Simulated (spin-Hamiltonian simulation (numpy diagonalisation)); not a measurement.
# Mn⁴⁺: resonance fields against angle

Each point is a computed resonance of Mn⁴⁺ at 9.4 GHz for one direction of the field in the zy plane; larger points absorb more strongly. Spin S = 3/2; g⊥ = 1.9924 and g∥ = 1.9951; D = 673 MHz. Nuclei are left out.

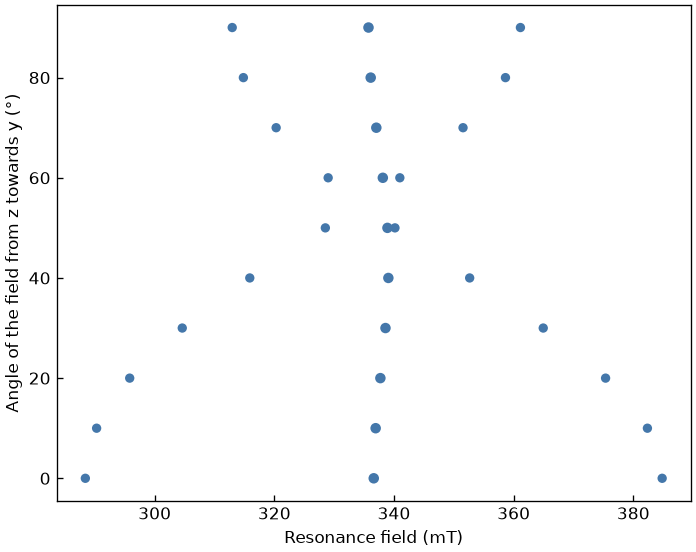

A spin of 3/2 has three allowed transitions in a strong field. With the field along z the lines run from 288.4 to 384.8 mT. Among the angles drawn the pattern is narrowest at 50°, near the magic angle of 54.7° at which 3 cos²θ − 1, and with it the first-order shift by D, vanishes.
